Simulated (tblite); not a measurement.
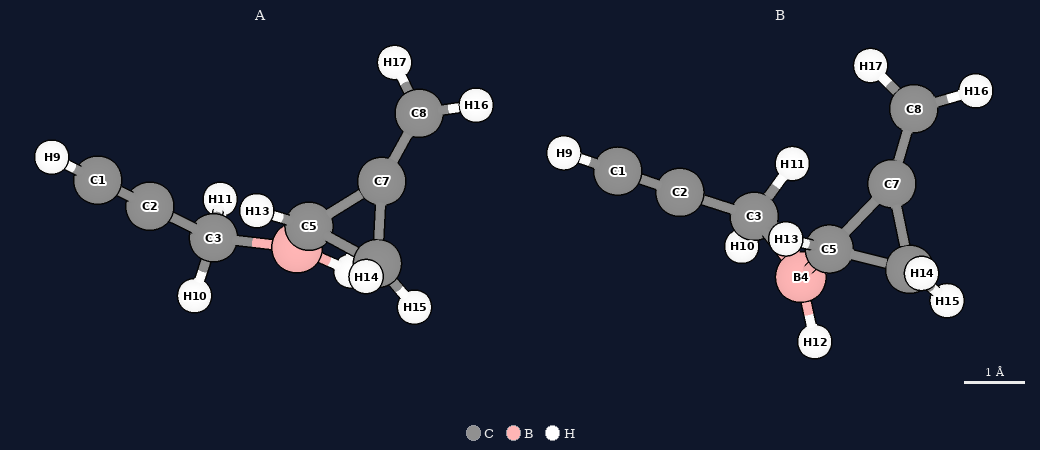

Two geometries of C₇H₉B, drawn at one scale. One is the start of a relaxation, the other its converged end. Style: ball-and-stick. Shown at a tilt.

Method: tblite, GFN2-xTB geometry optimisation, gas phase. 

Question: Which one is relaxed?

Answer: Structure A is the relaxed one. An H atom moves most after the best rigid fit: 1.64 Å. Largest moves by element: H 1.64 Å, B 0.68 Å, C 0.53 Å. Among the contacts that change: C–C 1.438 → 1.542 Å, C–C 1.529 → 1.447 Å, B–C 1.599 → 1.537 Å, C–C 1.520 → 1.487 Å. Among the angles between lasting bonds that change: H–C–H 121.4° → 113.8°, C–C–H 111.6° → 119.1°, C–C–C 56.3° → 63.4°. Among other motions, torsion angles change about B–C by about 70°, B–C by about 65°. After 119 geometry steps the energy has fallen by 66.5 kJ/mol.

Run time: the GFN2-xTB geometry optimisation behind this (17 atoms in its input) took 0.76 s on one thread of Arm Neoverse V1, with a peak memory of 0.18 GiB. The host was shared, so the time is rough.
